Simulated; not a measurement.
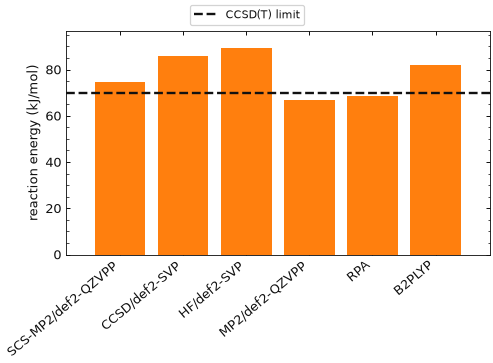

Electronic reaction energy of SnH₂F₂ ([F][SnH2][F]) + CH₄ (C) → CH₅FSn ([CH3][SnH2][F]) + HF (F) (SMILES in brackets) at several levels (functionals in def2-TZVPP unless a basis is named), isolated molecules at PBE0-D4 triple-zeta geometries, minima by their frequencies, no zero-point or thermal terms. The line is frozen-core CCSD(T) at the basis limit (MP2 extrapolated from triple and quadruple zeta, plus CCSD(T) less MP2 in a smaller set). RPA and B2PLYP hold a correlation term that converges slowly with the basis, so part of the distance to the limit is basis error. No dispersion term is added to B2PLYP. The distance of SCS-MP2/def2-QZVPP, CCSD/def2-SVP, HF/def2-SVP and MP2/def2-QZVPP to the limit includes basis error. Core potentials past Kr.

What do zero-point energy and temperature add?

Zero-point change −3.5 kJ/mol; at 298.15 K and 1 bar the CCSD(T) limit plus thermal terms gives an enthalpy of reaction of 68.0 and a free energy of 63.1 kJ/mol (harmonic PBE0-D4 modes, ideal gas).

What range do the values span, the line included?

From 66.7 kJ/mol (MP2/def2-QZVPP) to 89.5 kJ/mol (HF/def2-SVP).

Caveats: outer-core shells are correlated without core-valence functions, which makes the correlated values less sure; spin-orbit coupling is left out, and with Sn it can shift these values.
